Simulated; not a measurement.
**Single-point calculation, with input and output: TaN**

- system: TaN (Fm-3m, 2 atoms in the cell)
- method: DFT, PBE, PAW with the program's default frozen-core files, scalar-relativistic, no spin polarisation

Its volume is 0.93 times that of the source entry. It belongs to a series of runs on one base structure; here: volume scaled by 0.93, to set the pressure. Figures and captions count atoms from 1; the log counts them from 0 in places.

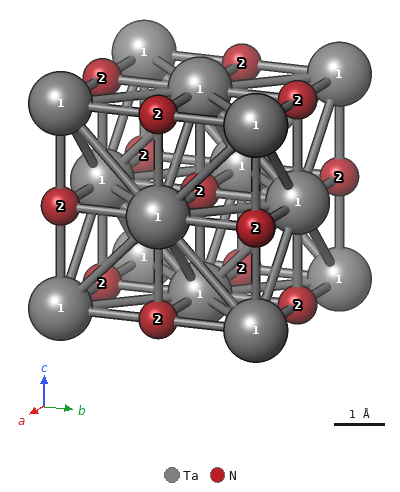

The structure (ball-and-stick view of the cell 4 times as large as that of the calculation, set on its symmetry axes, seen slightly off an axis; atoms are numbered from 1 in the order of the input).

The input:
```yaml
crystal:
  lattice:
    - [0.0, 2.1559482794, 2.1559482794]
    - [2.1559482794, 0.0, 2.1559482794]
    - [2.1559482794, 2.1559482794, 0.0]
  atoms:
    - { symbol: Ta, position: [0.0, 0.0, 0.0] }
    - { symbol: "N", position: [0.5, 0.5, 0.5] }
kpoints:
  mp_grid: { grid: [16, 16, 16] }
scf:
  occupations: { method: fermi_dirac, width: 0.08 }
hamiltonian:
  xc: pbe
  pseudopotentials: { kind: paw }
output:
  forces: true
  stress: true
  eigenvalues: true
```

Hardware: 1 thread of Intel Xeon (Granite Rapids), 64 GiB of memory available, shared host.

Command:
```bash
dft run input.yaml --threads 1 --pin off --max-ram 3584MiB --backend cpu --events-out ev --progress --plain --runs-dir out
```

Output:
```
Engine: dft, x86_64-unknown-linux-gnu
Pseudopotentials: kind: paw
Pseudopotential: Ta, paw, valence charge 13, recommended cutoff 420 eV (normal), Ta.paw
Pseudopotential: N, paw, valence charge 5, recommended cutoff 420 eV (normal), N.paw
Functional definition: PBE
  parameter kappa = 0.804
  parameter beta = 0.06672455060314922
  exchange = pbe_x(kappa = kappa, mu = beta*pi^2/3)
  correlation = pbe_c(beta = beta)
Crystal: 2 atoms, lattice volume = 20.042 Å³
Basis set: ecut = 420 eV, 387 PW (Γ), exchange–correlation on 48×48×48 points (8 copies of the dense FFT grid, shifted against one another)
Bands: 13, of which v1, the nominal top of the filled ones, is band 9 counted from 1 (8 counted from 0)
Symmetry: 48 space group operations
Space group: Fm-3m (ITA 225), of the structure as read, at distance tolerance 2.7e-5 Å
k-points: 145 of 4096
Non-local potential: Ta, projectors of the file, l = 0: 3, l = 1: 2, l = 2: 2, l = 3: 1
Non-local potential: N, projectors of the file, l = 0: 2, l = 1: 2, l = 2: 1
PAW form: soft (Blöchl's): semilocal exchange-correlation on the pseudo side does not see the compensation charge
PAW one-centre angular grid: Ta, 590 points (default); XC on 64 Gauss nodes
PAW one-centre angular grid: N, 110 points (default); XC on 64 Gauss nodes
Initial density: superposition of atomic densities (neutral atoms: chi_scale 0, normalization atom), corrected by the library's trained network
Initial wavefunctions: pseudopotential atomic-orbital guess
Functional: x = pbe(κ = 0.804, μ = 0.2195149727645171), c = pbe(β = 0.06672455060314922)
SCF iter   1: F=—  HF=-10317.801625 eV  |F-HF|=—  |Δ(HF+E_count)|=         —  Δρ=2.65e-3  dr2=1.35e-3  ethr=1.77e-3  ⟨swp⟩=5.9  Hψ=22375  notcnv=0  defer=86
automatic band count: the SCF goes on with 17 bands, as 13 were too few: the levels above may hold too much charge
preconditioner: auto → none  [metal: Δε(μ)=0.009 eV  Ē_g=16.307 eV  σ=0.080 eV  W_gap=0.03  n_scr=8 (ndim 8)  ℏωp=26.2 eV  f_vac=0.000  D(μ)=0.90/eV (n_scr^D=8)  sad-step TF]
SCF iter   2: F=—  HF=-10317.801358 eV  |F-HF|=—  |Δ(HF+E_count)|=   2.67e-4  Δρ=1.73e-3  dr2=6.40e-4  ethr=7.48e-6  ⟨swp⟩=1.3  Hψ=3791  notcnv=0  defer=85
SCF iter   3: F=—  HF=-10317.801328 eV  |F-HF|=—  |Δ(HF+E_count)|=   3.01e-5  Δρ=3.39e-4  dr2=1.43e-5  ethr=3.56e-6  ⟨swp⟩=2.2  Hψ=2922  notcnv=0  defer=85
SCF iter   4: F=—  HF=-10317.801323 eV  |F-HF|=—  |Δ(HF+E_count)|=   5.43e-6  Δρ=5.80e-5  dr2=3.90e-7  ethr=7.95e-8  ⟨swp⟩=2.2  Hψ=3166  notcnv=0  defer=85
iter 5 did not close the SCF: its close was put off for the readings that it lacked (scf_convergence_deferred on its scf_iter line)
SCF iter   5: F=-10317.801323 eV  HF=-10317.801323 eV  |F-HF|=1.16e-8  |Δ(HF+E_count)|=   2.51e-7  Δρ=1.27e-5  dr2=2.12e-8  ethr=2.16e-9  ⟨swp⟩=2.6  Hψ=3292  notcnv=0  defer=85
SCF iter   6: F=-10317.801323 eV  HF=-10317.801323 eV  |F-HF|=8.44e-10  |Δ(HF+E_count)|=   2.52e-9  Δρ=3.77e-6  dr2=1.47e-9  ethr=1.18e-10  ⟨swp⟩=5.6  Hψ=8905  notcnv=0
SCF 1 converged in 6 iterations: F = -10317.801323 eV  dr2 = 1.47e-9
  greatest PAW one-centre occupation: 0.999 electrons in one spin orbital (limit 2), on the Ta atom at site 0 (counted from 0), in its partial waves of l = 0
```

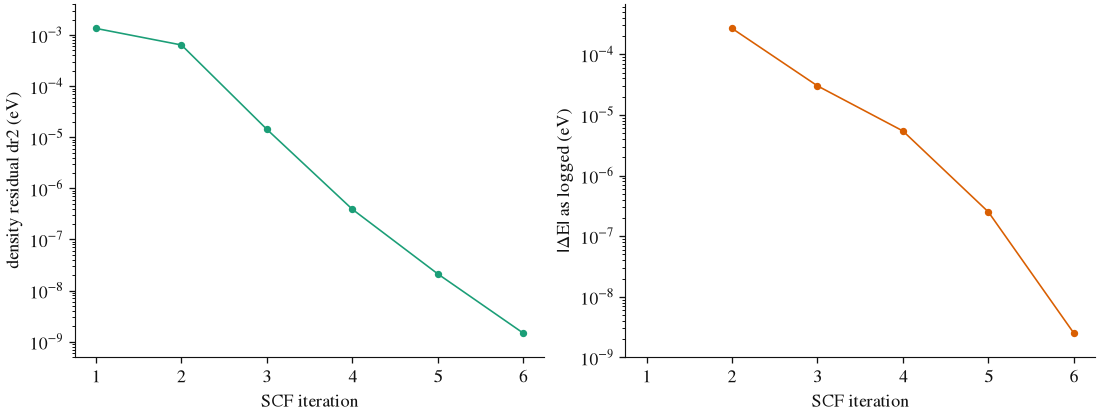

Convergence of the self-consistent field: density residual dr2 and size of the energy change against the SCF iteration. The residual falls at every step.

```
SCF converged after 6 iterations
Free energy (F): -10317.801323 eV
Harris-Foulkes:  -10317.801323 eV  (|F-HF|=8.44e-10)
Internal energy: -10317.783124 eV  (E = F + TS)
E sigma→0 (E₀):  -10317.792223 eV
Entropy (-TS):   -0.018199 eV (-9.100 meV/atom)
Fermi energy:    23.121629 eV
--- Per-component energies (eV) ---
  E_band       = -21.031480
  E_kinetic    = 506.166313
  E_local      = -543.012298  (includes V_loc(G=0)·N_el)
  E_nonlocal   = 60.984183
  E_hartree    = 186.578911
  E_xc         = -281.630988
  E_vxc        = -284.649369  (∫ρ·V_xc dr)
  E_paw        = -8525.134702  (= ΣΔE_a)
  E_vpaw       = -133.678376  (= ΣTr[D̂ρ^β])
  E_aug_tail   = 0.000300  (compensation charges beyond the density's cutoff)
  E_ewald      = -1721.734843
  E_smearing   = -0.018199  (= −TS)
  E_closure    = 0.000000  (closes the sum)
  Σ components = -10317.801323   (vs F -10317.801323, Δ=0.00e0)
--- Forces (eV/Å), atoms counted from 1 ---
  atom   1  Ta    -0.00000000     0.00000000    -0.00000000
  atom   2  N      0.00000000    -0.00000000     0.00000000
  max |Σ_I F_I| component: 7.46e-30 eV/Å
--- Stress (GPa, compression-positive) ---
       28.071769       0.000000       0.000000
        0.000000      28.071769      -0.000000
        0.000000      -0.000000      28.071769
  P = ⅓ Tr σ = 28.0718 GPa (280.718 kbar)
--- Band table (eV; the first three rows and the last of 145) ---
  k-point 0: bands = ["-46.2480", "-12.4769", "-12.4769", "-12.4769", "3.7907", "19.1253", "19.1253", "19.1253", "20.8574", "20.8574", "20.8574", "23.2217", "23.2217", "25.1459", "32.2989", "48.3619", "48.3619"]
  k-point 1: bands = ["-46.2451", "-12.5215", "-12.4807", "-12.4807", "3.8966", "18.5947", "18.7570", "18.7570", "21.0281", "21.0281", "21.1064", "23.6439", "23.6439", "25.4310", "32.6143", "46.7653", "47.5693"]
  k-point 2: bands = ["-46.2370", "-12.6466", "-12.4915", "-12.4915", "4.2021", "17.5226", "17.9999", "17.9999", "21.4240", "21.4240", "21.4781", "24.6686", "24.6686", "26.1658", "33.4931", "44.4422", "45.8379"]
  k-point 144: bands = ["-46.1475", "-13.1088", "-13.1088", "-12.8639", "5.8056", "15.2929", "16.1061", "16.1061", "22.9173", "22.9173", "27.0530", "27.7234", "28.1324", "33.8672", "35.6722", "35.6722", "39.2553"]
```

Results in brief:

| quantity | value |
| --- | --- |
| outcome | converged |
| space group (tolerance 0.01 Å) | Fm-3m (225) |
| electrons treated | 18 |
| free energy | −10317.8013 eV |
| Fermi energy | 23.122 eV |
| pressure | 28.07 GPa |
| largest force (length of the vector) | under 0.001 eV/Å |
| wall time | 1.7 s |
| peak memory | 0.39 GiB |

Spin–orbit coupling is left out, which matters for Ta. The cell is under a pressure of 28 GPa at this level, so it is not at its equilibrium volume.
